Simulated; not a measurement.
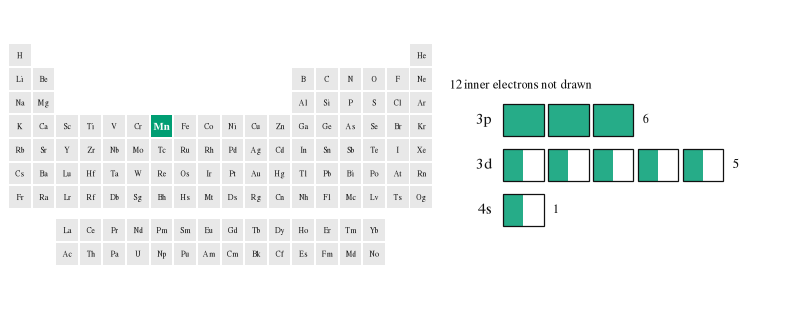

*Left, the place of manganese in the periodic table; right, the outer shells as the input fills them: a box for each of the 2l + 1 orbitals, shaded by the share of the shell that is filled, with the electron count at the right.*

# Atomic calculation, with input and output: Mn⁺

- system: the manganese ion Mn⁺ in the configuration [Ar] 3d5 4s1 (open shells shared over both j by 2j + 1). The speed of light is set to 116.481 atomic units.
- method: Dirac Kohn-Sham, PBEsol, spin-unpolarised, spherical densities, point nucleus (the in-house radial solver)

### Summary

```
                       quantity                      value
                        outcome                  converged
                   total energy         −1159.9167 hartree
                 kinetic energy          1180.9426 hartree
        electron–nucleus energy         −2771.2764 hartree
                 Hartree energy         481.191380 hartree
    exchange–correlation energy         −50.774317 hartree
radius at density 0.001 e/bohr³                  3.94 bohr
                 SCF iterations                         15
                       hardware  1 CPU thread, shared host
```

### Remarks

The speed of light is 0.85 times its true value, so the relativistic shifts and splittings are not those of the real element.

### Input file
```
Z 25
configuration [Ar] 3d5 4s1
relativity Dirac
functional pbe_sol,pbe_sol
spin unpolarised
j_filling average
nucleus point
c 116.4806
```

Energies in input and log are in hartree, lengths in bohr.

### Output
```
1s1/2   1   2.0000        -237.06800720
2s1/2   1   2.0000         -27.75874455
2p1/2   1   2.0000         -23.81965216
2p3/2   1   4.0000         -23.28611866
3s1/2   1   2.0000          -3.47408281
3p1/2   1   2.0000          -2.35320030
3p3/2   1   4.0000          -2.28804130
3d3/2   1   2.0000          -0.54974285
3d5/2   1   3.0000          -0.54364808
4s1/2   1   1.0000          -0.43862027
Etot -1159.9167019680062
Ekin 1180.9426054870714
Encl -2771.2763701645945
Eh 481.19138007423044
Exc -50.77431736471374
err 2.760492975516719e-09
it 15
```

### Orbitals

| orbital | occupation | energy (eV) | ⟨r⟩ (bohr) | outer maximum (bohr) |
| --- | --- | --- | --- | --- |
| 1s | 2 | −6450.9 | 0.06068 | 0.0396 |
| 2s | 2 | −755.354 | 0.2783 | 0.232 |
| 2p1/2 | 2 | −648.166 | 0.2440 | 0.186 |
| 2p3/2 | 4 | −633.648 | 0.2481 | 0.189 |
| 3s | 2 | −94.535 | 0.8493 | 0.734 |
| 3p1/2 | 2 | −64.034 | 0.8955 | 0.745 |
| 3p3/2 | 4 | −62.261 | 0.9081 | 0.755 |
| 3d3/2 | 2 | −14.959 | 1.185 | 0.760 |
| 3d5/2 | 3 | −14.793 | 1.193 | 0.764 |
| 4s | 1 | −11.935 | 2.786 | 2.37 |

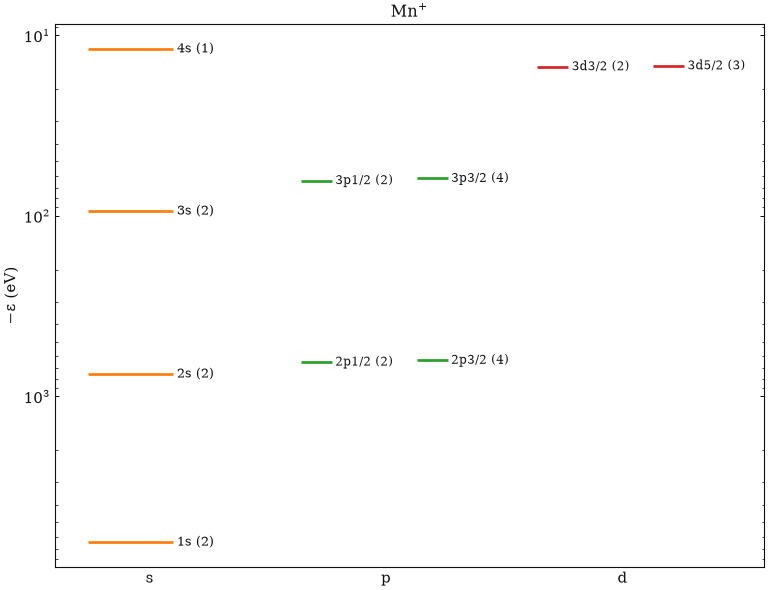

*All occupied levels, on a logarithmic scale of binding energy, are drawn by angular momentum (occupations in brackets, the lower j at the left of each column).*

The highest occupied level is 4s at −11.9 eV. The highest 6 occupied levels, from the top down, are 4s (−11.9 eV), 3d5/2 (−14.8 eV), 3d3/2 (−15.0 eV), 3p3/2 (−62.3 eV), 3p1/2 (−64.0 eV), 3s (−94.5 eV). Spin-orbit splittings: 3d 0.166 eV, 3p 1.77 eV, 2p 14.5 eV.

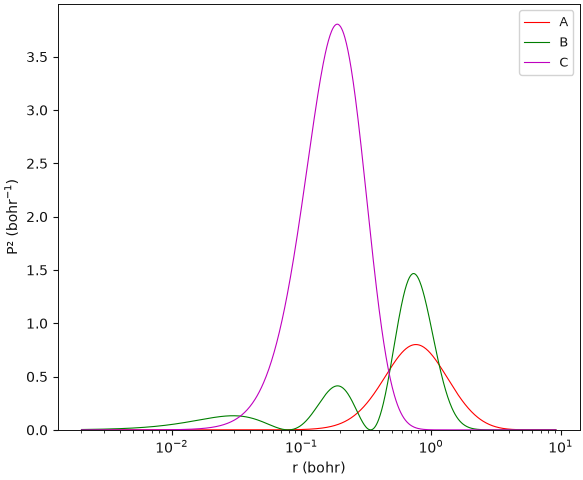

*The radial probability densities P² (large components) of 2p3/2, 3s and 3d5/2.*

A is 3d5/2; B is 3s; C is 2p3/2. 2p3/2: outer maximum at 0.189 bohr, ⟨r⟩ = 0.248 bohr, 0 nodes, eigenvalue −633.6 eV; 3s: outer maximum at 0.734 bohr, ⟨r⟩ = 0.849 bohr, 2 nodes, eigenvalue −94.5 eV; 3d5/2: outer maximum at 0.764 bohr, ⟨r⟩ = 1.19 bohr, 0 nodes, eigenvalue −14.8 eV.

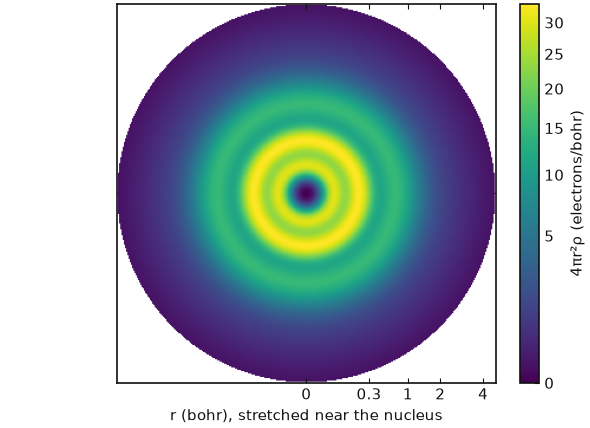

*The radial density 4πr²ρ as a disc about the nucleus, with the radius drawn as r to the power 0.4.*

There are 3 maxima, at r = 0.0421, 0.194 and 0.732 bohr, parted by minima at 0.0930 and 0.468 bohr, inside which lie 2.1 and 10.6 electrons. The configuration has 4 principal shells, so not every shell has a maximum of its own.

Timing: the run behind this took 0.11 s of wall time on one thread (processor not recorded).
